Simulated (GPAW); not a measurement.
# Geometry or basis: what sets the conductance of CO in line between two Pt chains

How well does CO in line between two Pt chains conduct once its atoms have relaxed, and how much do cheaper levels lose?

Method: GPAW LCAO, PAW setups; relaxation of the junction within the symmetry of its start, lead ends held, in the first sound run; inputs show where later runs differ, in GPAW 26.7.0.

## (1) The structure

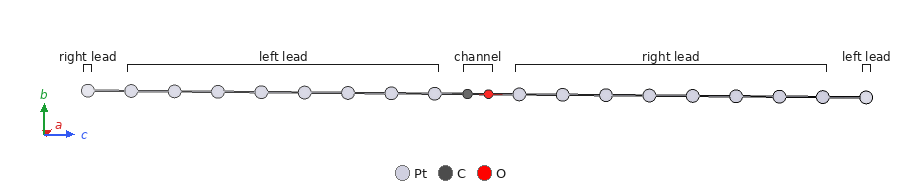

The cell as given, from the side, with the c axis across the page (platinum light grey, carbon dark grey, oxygen red). Some periodic images of atoms are drawn too.

The cell holds 18 atoms: 16 Pt, 1 C and 1 O. Its edges and angles: a = 9.000 Å, b = 9.000 Å, c = 40.681 Å, α = 90.0°, β = 90.0°, γ = 90.0°. Regions: left lead, 8 atoms (8 Pt); channel, 2 atoms (1 C and 1 O); right lead, 8 atoms (8 Pt). Vacuum lies along a and b. The structure is stacked along c, and the current runs across the ab planes.

## (2) Relaxation

Transmission follows bond lengths closely, so the atoms between the held lead ends are relaxed first, within whatever symmetry the start has.

run.py

```python
import json
from ase import Atoms
from ase.constraints import FixAtoms
from ase.optimize import BFGS
from gpaw import GPAW, FermiDirac

device = Atoms(
    ['Pt', 'Pt', 'Pt', 'Pt', 'Pt', 'Pt', 'Pt', 'Pt', 'C', 'O', 'Pt', 'Pt', 'Pt', 'Pt', 'Pt', 'Pt', 'Pt', 'Pt'],
    positions=[
        [4.50000, 4.50000, 1.20000],
        [4.50000, 4.50000, 3.60000],
        [4.50000, 4.50000, 6.00000],
        [4.50000, 4.50000, 8.40000],
        [4.50000, 4.50000, 10.80000],
        [4.50000, 4.50000, 13.20000],
        [4.50000, 4.50000, 15.60000],
        [4.50000, 4.50000, 18.00000],
        [4.50000, 4.50000, 19.81570],
        [4.50000, 4.50000, 20.97570],
        [4.50000, 4.50000, 22.68130],
        [4.50000, 4.50000, 25.08130],
        [4.50000, 4.50000, 27.48130],
        [4.50000, 4.50000, 29.88130],
        [4.50000, 4.50000, 32.28130],
        [4.50000, 4.50000, 34.68130],
        [4.50000, 4.50000, 37.08130],
        [4.50000, 4.50000, 39.48130]],
    cell=[[9.0, 0.0, 0.0], [0.0, 9.0, 0.0], [0.0, 0.0, 40.6813]],
    pbc=True)

device.set_constraint(FixAtoms([0, 1, 2, 3, 4, 5, 6, 11, 12, 13, 14, 15, 16, 17]))
device.calc = GPAW(mode='lcao', basis='dzp', xc='PBE', h=0.18,
                   kpts={'size': (1, 1, 2), 'gamma': True},
                   symmetry={'tolerance': 1e-3, 'extra_ids': [1, 1, 1, 1, 1, 1, 1, 0, 0, 0, 0, 1, 1, 1, 1, 1, 1, 1]},
                   occupations=FermiDirac(0.1), maxiter=250,
                   mixer=dict(beta=0.1, nmaxold=8, weight=100.0),
                   convergence=dict(density=0.0001), txt='relax.txt')
path = []
opt = BFGS(device, maxstep=0.15)
opt.attach(lambda: path.append((device.get_potential_energy(), device.positions.tolist(), device.get_forces().tolist())))
relaxed = bool(opt.run(fmax=0.05, steps=50))
json.dump(dict(relaxed=relaxed, path=path, positions=device.positions.tolist(), moments=device.get_magnetic_moments().tolist(),
               forces=device.get_forces(apply_constraint=False).tolist()), open('result.json', 'w'))
```

The run is started by

```
$ OMP_NUM_THREADS=1 OPENBLAS_NUM_THREADS=1 python run.py
```

The log of the run:

```text
Step          Energy          fmax
BFGS:    0      -60.146050        9.316493
BFGS:    1      -61.074754        1.518793
BFGS:    2      -61.107489        0.820736
BFGS:    3      -61.112482        1.400641
BFGS:    4      -61.123196        0.394463
BFGS:    5      -61.128953        0.474774
BFGS:    6      -61.133454        0.184392
BFGS:    7      -61.133636        0.088403
BFGS:    8      -61.133540        0.050612
BFGS:    9      -61.133616        0.077781
BFGS:   10      -61.133590        0.093987
BFGS:   11      -61.133686        0.045405
```

Wall time 26 min (1 thread of Arm Neoverse V1, shared host); peak memory 2.1 GiB.

The steps of the relaxation:

```
step  energy less that of the first step (eV)  largest force (eV/Å)
   1                                   0.0000                9.3165
   2                                  -0.9340                1.5188
   3                                  -0.9694                0.8207
   4                                  -0.9739                1.4006
   5                                  -0.9852                0.3945
   6                                  -0.9905                0.4748
   7                                  -0.9943                0.1844
   8                                  -0.9946                0.0884
   9                                  -0.9940                0.0506
  10                                  -0.9942                0.0778
  11                                  -0.9941                0.0940
  12                                  -0.9947                0.0454
```

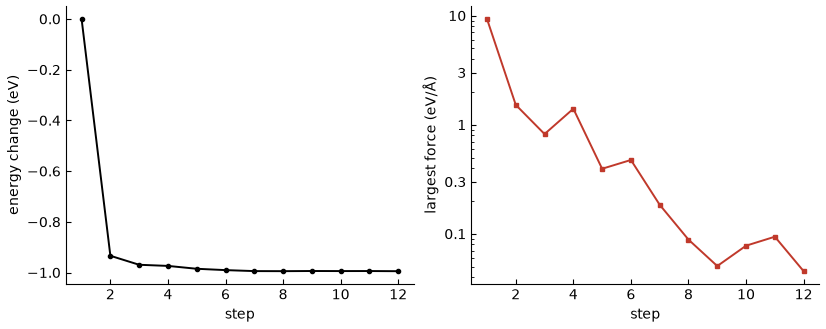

Energy and largest force along the relaxation.

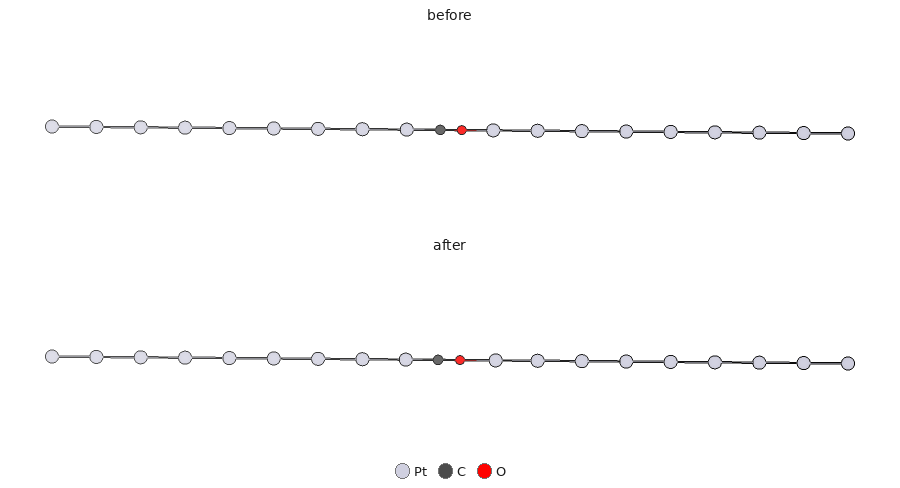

The structure before and after the relaxation, drawn at the same scale.

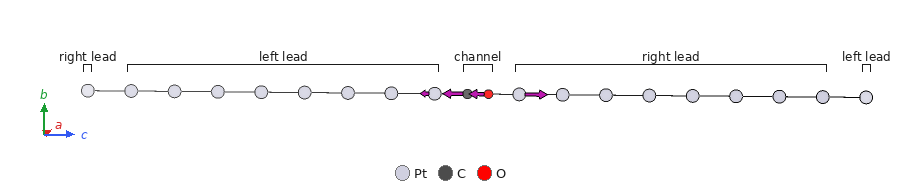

Displacements in the relaxation, exaggerated; the longest in the cell stands for 0.13 Å. Some periodic images of atoms are drawn too.

The atoms that moved most (Å):

```csv
atom,dx,dy,dz,length
Pt11,0.000,0.000,0.133,0.133
C9,0.000,0.000,-0.121,0.121
O10,0.000,0.000,-0.093,0.093
Pt8,0.000,0.000,-0.053,0.053
```

Final coordinates:

```cif
data_structure
_symmetry_space_group_name_H-M 'P 1'
_symmetry_Int_Tables_number 1
_cell_length_a 9.0000
_cell_length_b 9.0000
_cell_length_c 40.6813
_cell_angle_alpha 90.000
_cell_angle_beta 90.000
_cell_angle_gamma 90.000
_cell_volume 3295.19
loop_
_atom_site_label
_atom_site_type_symbol
_atom_site_fract_x
_atom_site_fract_y
_atom_site_fract_z
_atom_site_occupancy
Pt1 Pt 0.50000 0.50000 0.02950 1
Pt2 Pt 0.50000 0.50000 0.08849 1
Pt3 Pt 0.50000 0.50000 0.14749 1
Pt4 Pt 0.50000 0.50000 0.20648 1
Pt5 Pt 0.50000 0.50000 0.26548 1
Pt6 Pt 0.50000 0.50000 0.32447 1
Pt7 Pt 0.50000 0.50000 0.38347 1
Pt8 Pt 0.50000 0.50000 0.44115 1
C9 C 0.50000 0.50000 0.48413 1
O10 O 0.50000 0.50000 0.51333 1
Pt11 Pt 0.50000 0.50000 0.56080 1
Pt12 Pt 0.50000 0.50000 0.61653 1
Pt13 Pt 0.50000 0.50000 0.67553 1
Pt14 Pt 0.50000 0.50000 0.73452 1
Pt15 Pt 0.50000 0.50000 0.79352 1
Pt16 Pt 0.50000 0.50000 0.85251 1
Pt17 Pt 0.50000 0.50000 0.91151 1
Pt18 Pt 0.50000 0.50000 0.97050 1
```

The relaxation lowered the energy of the cell by 0.995 eV (energies extrapolated to zero smearing; the optimiser's log prints free energies). The largest force left on a free atom is 0.045 eV/Å.

## (3) GPAW, dzp

The script solves lead and junction separately, takes H and S in the orbital basis, and joins semi-infinite leads through their self-energies; the dzp basis is the working standard.

This step: GPAW LCAO, PAW setups; Landauer transmission from Green's functions with principal layers (ASE), zero bias (GPAW 26.7.0).

run.py

```python
import json
import numpy as np
from ase import Atoms
from ase.transport.calculators import TransportCalculator
from gpaw import GPAW, FermiDirac
from gpaw.lcao.tools import get_lcao_hamiltonian
from scipy.linalg import eigh

# The junction with lead layers at both ends, along the third cell vector
device = Atoms(
    ['Pt', 'Pt', 'Pt', 'Pt', 'Pt', 'Pt', 'Pt', 'Pt', 'C', 'O', 'Pt', 'Pt', 'Pt', 'Pt', 'Pt', 'Pt', 'Pt', 'Pt'],
    positions=[
        [4.50000, 4.50000, 1.20000],
        [4.50000, 4.50000, 3.60000],
        [4.50000, 4.50000, 6.00000],
        [4.50000, 4.50000, 8.40000],
        [4.50000, 4.50000, 10.80000],
        [4.50000, 4.50000, 13.20000],
        [4.50000, 4.50000, 15.60000],
        [4.50000, 4.50000, 17.94655],
        [4.50000, 4.50000, 19.69484],
        [4.50000, 4.50000, 20.88292],
        [4.50000, 4.50000, 22.81408],
        [4.50000, 4.50000, 25.08130],
        [4.50000, 4.50000, 27.48130],
        [4.50000, 4.50000, 29.88130],
        [4.50000, 4.50000, 32.28130],
        [4.50000, 4.50000, 34.68130],
        [4.50000, 4.50000, 37.08130],
        [4.50000, 4.50000, 39.48130]],
    cell=[[9.0, 0.0, 0.0], [0.0, 9.0, 0.0], [0.0, 0.0, 40.6813]],
    pbc=True)

# One principal layer of the lead: the first 5 atoms of the device
lead = Atoms(
    ['Pt', 'Pt', 'Pt', 'Pt', 'Pt'],
    positions=[
        [4.50000, 4.50000, 1.20000],
        [4.50000, 4.50000, 3.60000],
        [4.50000, 4.50000, 6.00000],
        [4.50000, 4.50000, 8.40000],
        [4.50000, 4.50000, 10.80000]],
    cell=[[9.0, 0.0, 0.0], [0.0, 9.0, 0.0], [0.0, 0.0, 12.0]],
    pbc=True)

settings = dict(mode='lcao', basis='dzp', xc='PBE', h=0.18,
                occupations=FermiDirac(0.1), maxiter=250,
                mixer=dict(beta=0.1, nmaxold=8, weight=100.0),
                convergence=dict(density=0.0001))
energies = np.arange(-2, 2 + 1e-9, 0.025)
eta = 0.0001
n1, n2 = 1, 1
# k and -k transmit alike, so half of the mesh across the current serves
mesh = [(i, j) for i in range(n1) for j in range(n2) if (i, j) <= (-i % n1, -j % n2)]
weights = np.array([1 if (i, j) == (-i % n1, -j % n2) else 2 for i, j in mesh]) / (n1 * n2)

# [... helper functions left out ...]
fermi_lead = ground_state(lead, (1, 1, 10), 'lead.txt')
fermi_device = ground_state(device, (1, 1, 2), 'device.txt')
# [... loop over the mesh left out, but for ...]
        # Shift the lead onto the potential of the device's first layer
        shift = ((H[:, 0, 0] - H0[:, 0, 0]) / S0[0, 0]).real.mean()
# [...]
kT = 8.617333e-5 * 300
bias = [0.1, 0.2, 0.5, 1.0, 1.5, 2.0]
# [... integrals and printing left out ...]
```

The log of the run:

```text
basis functions: device 458, principal layer 135
Fermi level: lead -4.5365 eV, device -4.4895 eV; lead shifted by -0.0078 eV
largest coupling past the next layer 8.09e-06 eV, largest misfit of the first layer 0.171 eV
  E-E_F (eV)   T (one spin)  [channel counts left out]
    -2.000    7.3556e-01
    -1.975    7.3677e-01
    -1.950    7.3782e-01
    -1.925    7.3873e-01
    -1.900    7.3948e-01
    -1.875    7.4010e-01
    -1.850    7.4058e-01
    -1.825    7.4097e-01
    -1.800    7.4127e-01
    -1.775    7.4152e-01
    -1.750    7.4172e-01
    -1.725    7.4186e-01
    -1.700    7.4188e-01
    -1.675    7.4157e-01
    -1.650    7.4032e-01
    -1.625    7.3596e-01
[...]
1.825    4.4567e-02
     1.850    4.4603e-02
     1.875    4.4640e-02
     1.900    4.4677e-02
     1.925    4.4715e-02
     1.950    4.4753e-02
     1.975    4.4791e-02
     2.000    4.4828e-02
conductance at 300 K: 1.2877 G0 a cell; thermopower -0.1856 uV/K
current from the zero-bias T(E) at 0.1 V: 9.9612 uA
current from the zero-bias T(E) at 0.2 V: 19.825 uA
current from the zero-bias T(E) at 0.5 V: 47.9 uA
current from the zero-bias T(E) at 1.0 V: 85.662 uA
current from the zero-bias T(E) at 1.5 V: 111.32 uA
current from the zero-bias T(E) at 2.0 V: 129.78 uA
```

Elapsed: 6.4 min, on 1 thread; peak memory 2.3 GiB.

Numbers from this step:

| Item | Value |
| --- | --- |
| conductance | 1.288 G₀ |
| largest coupling past the next principal layer | 8.09e-6 eV |
| largest misfit of the first principal layer | 0.1712 eV |
| shift that aligns the lead | -0.007846 eV |
| basis functions of the junction | 458 |
| basis functions of a principal layer | 135 |
| transmission at the Fermi level (one spin) | 1.294 |

One spin. The transmission, zone mean by energy, zero at the Fermi level:

```
energy (eV)  transmission, zone mean
     -2.000                    0.736
     -1.500                    0.790
     -1.000                    0.879
     -0.500                    1.000
      0.000                     1.29
      0.500                    0.634
      1.000                   0.0464
      1.500                   0.0443
      2.000                   0.0448
```

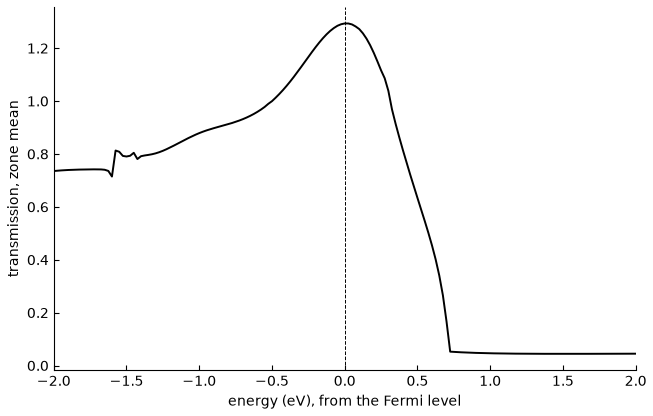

Transmission, zone mean against energy.

Not self-consistent under bias; the bias window is split evenly. Table of current through one cell, from the zero-bias transmission by bias:

```
bias (V)  current through one cell, from the zero-bias transmission (μA)
   0.100                                                            9.96
   0.200                                                            19.8
   0.500                                                            47.9
   1.000                                                            85.7
   1.500                                                             111
   2.000                                                             130
```

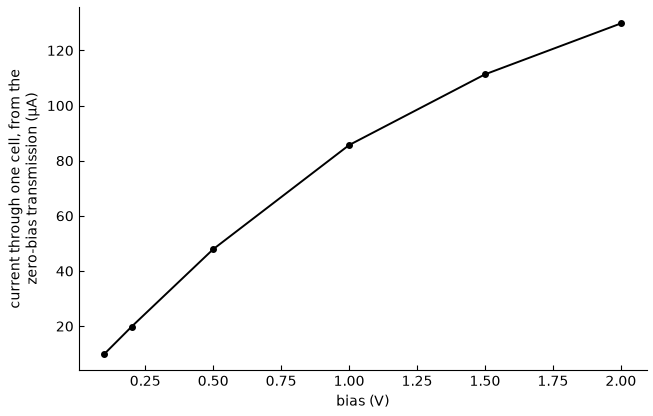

Current through one cell, from the zero-bias transmission, plotted against bias.

Table of transmission of the three most open eigenchannels by energy, zero at the Fermi level:

```csv
energy (eV),channel 1,channel 2,channel 3
-2.000,0.332,0.332,0.0713
-1.800,0.333,0.333,0.0759
-1.600,0.334,0.334,0.0477
-1.400,0.342,0.342,0.107
-1.200,0.367,0.367,0.0899
-1.000,0.393,0.393,0.0928
-0.800,0.413,0.413,0.0855
-0.600,0.438,0.438,0.0836
-0.400,0.480,0.480,0.0964
-0.200,0.539,0.539,0.124
0.000,0.573,0.573,0.146
0.200,0.514,0.514,0.154
0.400,0.365,0.365,0.0855
0.600,0.198,0.198,0.0589
0.800,0.0501,1.4e-8,1.3e-10
1.000,0.0464,1.4e-8,0
1.200,0.0448,1.4e-8,0
1.400,0.0443,1.5e-8,0
1.600,0.0443,1.5e-8,0
1.800,0.0445,1.5e-8,0
2.000,0.0448,1.5e-8,0
```

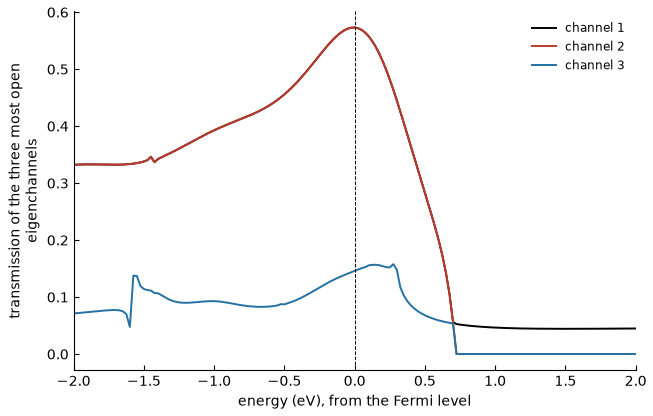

Transmission of the three most open eigenchannels, plotted against energy.

Couplings past the next layer reach 8.1e-6 eV, small enough to drop; the matrix elements of the cell's first layer differ from the bulk lead's by up to 0.17 eV. That layer keeps its own values in the calculation, and only beyond it is the lead taken as perfect. The Fermi levels of lead and junction count from different zeros of potential, one for each periodic cell; with both set to zero, the small remaining shift is what aligns them. Without spin-orbit coupling, which is large for these atoms, channel counts and T are those of the scalar-relativistic bands. By hand: G = 1.288 × 77.48 μS = 99.8 μS, a resistance of 10.0 kΩ; at 0.1 V a linear junction would pass 9.98 μA, and the integral over the bias window gives 9.96 μA.

## (4) Single-zeta polarised basis

One radial function a shell plus polarisation makes the matrices smaller; the question is what that costs.

Edit run.py of step 3 so:

```diff
@@ -45,3 +45,3 @@
 
-settings = dict(mode='lcao', basis='dzp', xc='PBE', h=0.18,
+settings = dict(mode='lcao', basis='szp(dzp)', xc='PBE', h=0.18,
                 occupations=FermiDirac(0.1), maxiter=250,
```

The log of the run:

```text
basis functions: device 258, principal layer 75
Fermi level: lead -4.6628 eV, device -4.6605 eV; lead shifted by -0.0048 eV
largest coupling past the next layer 8.13e-06 eV, largest misfit of the first layer 0.196 eV
  E-E_F (eV)   T (one spin)  [channel counts left out]
    -2.000    6.6197e-01
    -1.975    6.6308e-01
    -1.950    6.6411e-01
    -1.925    6.6504e-01
    -1.900    6.6588e-01
    -1.875    6.6666e-01
    -1.850    6.6738e-01
    -1.825    6.6809e-01
    -1.800    6.6881e-01
    -1.775    6.6958e-01
    -1.750    6.7045e-01
    -1.725    6.7146e-01
    -1.700    6.7265e-01
    -1.675    6.7407e-01
    -1.650    6.7573e-01
    -1.625    6.7767e-01
[...]
1.825    4.5505e-02
     1.850    4.5600e-02
     1.875    4.5694e-02
     1.900    4.5788e-02
     1.925    4.5881e-02
     1.950    4.5974e-02
     1.975    4.6065e-02
     2.000    4.6156e-02
conductance at 300 K: 1.2705 G0 a cell; thermopower 0.2545 uV/K
current from the zero-bias T(E) at 0.1 V: 9.8237 uA
current from the zero-bias T(E) at 0.2 V: 19.529 uA
current from the zero-bias T(E) at 0.5 V: 46.858 uA
current from the zero-bias T(E) at 1.0 V: 82.32 uA
current from the zero-bias T(E) at 1.5 V: 104.93 uA
current from the zero-bias T(E) at 2.0 V: 122.37 uA
```

Elapsed: 3.7 min, on 1 thread; peak memory 2.2 GiB.

This step gave:

```yaml
conductance: 1.270 G₀
largest_coupling_past_the_next_principal_layer: 8.13e-6 eV
largest_misfit_of_the_first_principal_layer: 0.1956 eV
shift_that_aligns_the_lead: -0.004797 eV
basis_functions_of_the_junction: 258
basis_functions_of_a_principal_layer: 75
transmission_at_the_fermi_level_one_spin: 1.278
```

One spin. The transmission, zone mean by energy, zero at the Fermi level:

| energy (eV) | transmission, zone mean |
| --- | --- |
| -2.000 | 0.662 |
| -1.800 | 0.669 |
| -1.600 | 0.680 |
| -1.400 | 0.744 |
| -1.200 | 0.771 |
| -1.000 | 0.827 |
| -0.800 | 0.868 |
| -0.600 | 0.919 |
| -0.400 | 1.03 |
| -0.200 | 1.19 |
| 0.000 | 1.28 |
| 0.200 | 1.13 |
| 0.400 | 0.720 |
| 0.600 | 0.315 |
| 0.800 | 0.0478 |
| 1.000 | 0.0449 |
| 1.200 | 0.0441 |
| 1.400 | 0.0441 |
| 1.600 | 0.0447 |
| 1.800 | 0.0454 |
| 2.000 | 0.0462 |

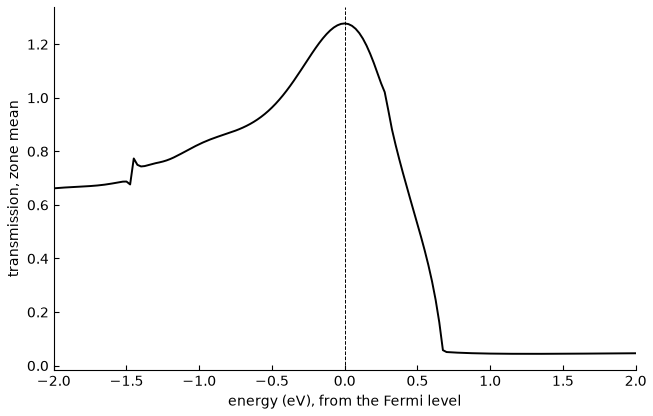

Transmission, zone mean against energy.

Not self-consistent under bias; the bias window is split evenly. The current through one cell, from the zero-bias transmission by bias:

| bias (V) | current through one cell, from the zero-bias transmission (μA) |
| --- | --- |
| 0.100 | 9.82 |
| 0.200 | 19.5 |
| 0.500 | 46.9 |
| 1.000 | 82.3 |
| 1.500 | 105 |
| 2.000 | 122 |

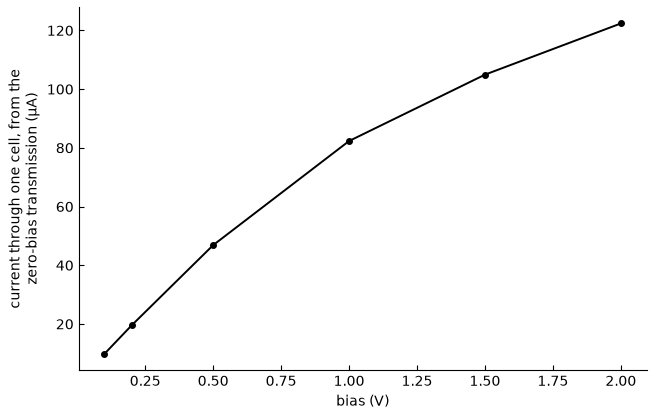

Current through one cell, from the zero-bias transmission, plotted against bias.

Transmission of the three most open eigenchannels against energy, zero at the Fermi level:

```csv
energy (eV),channel 1,channel 2,channel 3
-2.000,0.293,0.293,0.0769
-1.500,0.303,0.303,0.0821
-1.000,0.368,0.368,0.0902
-0.500,0.438,0.438,0.0869
0.000,0.562,0.562,0.152
0.500,0.232,0.232,0.0639
1.000,0.0449,1.2e-9,0
1.500,0.0444,1.2e-9,0
2.000,0.0462,1.3e-9,0
```

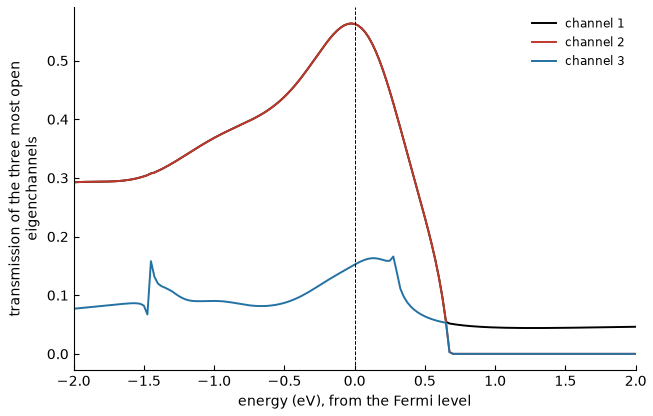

Transmission of the three most open eigenchannels, plotted against energy.

The conductance, 1.27 G₀, lies 1.3 % below that of the dzp run.

[end of part 1 of 2]

[Logs are printed without paths, hosts, clocks, repeated set-up lines and the standing remarks that a program may print on its own settings, such as how far it seeks lower states.]

[Hosts, paths, dates, database ids (printed as entryN), source tags and the programs' standing remarks are cut or masked in the printed files.]
